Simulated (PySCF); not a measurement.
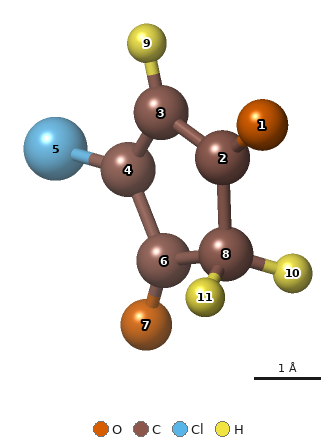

Fig. 1: The structure as given in the input (ball-and-stick view, seen at a tilt; atoms are numbered from 1 in the order of the input). Bond lengths as drawn: C–C 1.34 to 1.52 Å, C–Cl 1.69 Å, C–H 1.08 to 1.09 Å and C–O 1.20 Å.

NMR shielding calculation of C5H3ClO2

- system: C5H3ClO2
- method: GIAO PBE0/pcSseg-1 NMR shielding, non-relativistic, IEF-PCM benzene (PySCF 2.14.0)

The geometry comes from this level: GFN2-xTB. It belongs to a series of runs on one base structure; here: solvent benzene; PBE0/pcSseg-1; aux def2-qzvpp-jkfit. Figures and captions count atoms from 1; the log counts them from 0 in places.

### Input
```
{"job": {"kind": "nmr", "xc": "PBE0", "basis": "pcSseg-1", "solvent": "benzene", "pop": false, "scf": {"aux": "def2-qzvpp-jkfit"}}, "charge": 0, "multiplicity": 1}
O     -1.123515     2.163493    -0.360505
C     -0.540384     1.128101    -0.178495
C      0.893573     0.966826     0.122851
C      1.204916    -0.332272     0.260751
Cl     2.716892    -1.010056     0.606483
C      0.001958    -1.205349     0.067180
O     -0.025574    -2.401328     0.127947
C     -1.147044    -0.265414    -0.217636
H      1.560094     1.806128     0.209441
H     -1.938659    -0.373398     0.525873
H     -1.596832    -0.474060    -1.189854
```

The first line tells a small driver script what to run in PySCF; the rest is the geometry in Å.

Run on 1 CPU thread, shared host.

Command:
```bash
OMP_NUM_THREADS=1 python <driver script> task.json out
```

### What the program printed
```
final grid: 106320 points
cycle   1  E = -802.1477650233  dE =  1.676e+00  |g| = 1.081e+00  |ddm| = 3.447e+00
cycle   2  E = -801.2250052270  dE =  9.228e-01  |g| = 2.425e+00  |ddm| = 4.405e+00
cycle   3  E = -802.3745717144  dE = -1.150e+00  |g| = 1.343e-01  |ddm| = 3.376e+00
cycle   4  E = -802.3776045452  dE = -3.033e-03  |g| = 7.779e-02  |ddm| = 1.806e-01
cycle   5  E = -802.3790006204  dE = -1.396e-03  |g| = 1.718e-02  |ddm| = 8.076e-02
cycle   6  E = -802.3790594694  dE = -5.885e-05  |g| = 6.506e-03  |ddm| = 1.984e-02
cycle   7  E = -802.3790670972  dE = -7.628e-06  |g| = 2.565e-03  |ddm| = 6.799e-03
cycle   8  E = -802.3790683620  dE = -1.265e-06  |g| = 6.610e-04  |ddm| = 2.927e-03
cycle   9  E = -802.3790684286  dE = -6.655e-08  |g| = 3.265e-04  |ddm| = 1.072e-03
cycle  10  E = -802.3790684506  dE = -2.199e-08  |g| = 9.183e-05  |ddm| = 4.558e-04
cycle  11  E = -802.3790684523  dE = -1.775e-09  |g| = 2.123e-05  |ddm| = 1.036e-04
cycle  12  E = -802.3790684525  dE = -1.151e-10  |g| = 5.339e-06  |ddm| = 3.395e-05
converged SCF energy = -802.3790684525

GIAO shielding tensors (ppm)
atom      isotropic    diamagn.    paramagn.     s11        s22        s33       span
  0 O     -325.949     397.726    -723.676   -995.727   -350.340    368.219   1363.947
  1 C      -15.493     247.475    -262.968    -92.616    -41.634     87.771    180.386
  2 C       33.513     251.252    -217.740    -77.958     48.484    130.012    207.970
  3 C       15.923     258.689    -242.766    -90.398     33.446    104.720    195.118
  4 Cl     736.295    1145.505    -409.210    516.670    835.450    856.766    340.096
  5 C      -14.176     246.400    -260.576    -94.883    -24.621     76.976    171.859
  6 O     -312.562     396.295    -708.857   -957.723   -360.999    381.035   1338.758
  7 C      141.350     254.700    -113.351    136.029    136.833    151.187     15.158
  8 H       24.296      30.510      -6.214     20.575     23.407     28.905      8.330
  9 H       28.659      28.582       0.077     25.776     27.525     32.677      6.901
 10 H       28.664      28.587       0.077     25.764     27.549     32.679      6.915
```

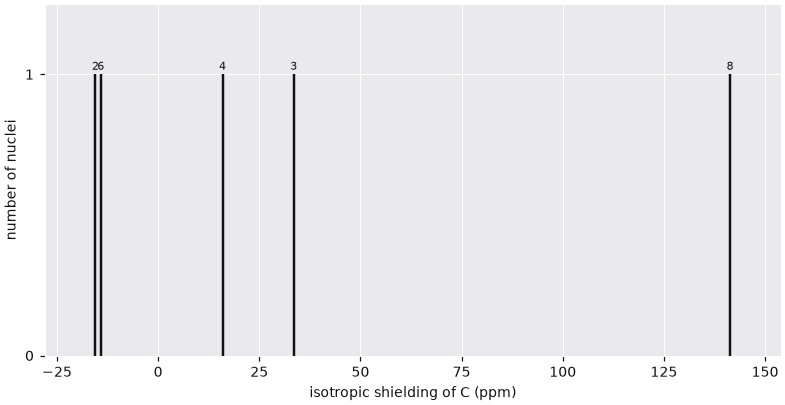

Fig. 2: Isotropic shieldings of the carbon nuclei in this fixed geometry, labelled by atom number; shielding grows to the right, so chemical shift grows to the left. The least shielded is C2 (−15.5 ppm), the most shielded C8 (141.3 ppm).

### Key numbers

| quantity | value |
| --- | --- |
| outcome | converged |
| total energy | −802.379068 hartree |
| HOMO | −7.79 eV |
| LUMO | −2.97 eV |
| dipole moment | 0.99 D |
| isotropic shielding, O | −325.9 to −312.6 ppm |
| isotropic shielding, C | −15.5 to 141.3 ppm |
| isotropic shielding, Cl | 736.3 ppm |
| isotropic shielding, H | 24.3 to 28.7 ppm |
| wall time | 13 s |
| peak memory | 0.89 GiB |

### Notes

Settings chosen away from the usual ones: solvent benzene; PBE0/pcSseg-1; aux def2-qzvpp-jkfit.

Hardware used: one thread of Arm Neoverse V2. The machine was shared with other jobs.
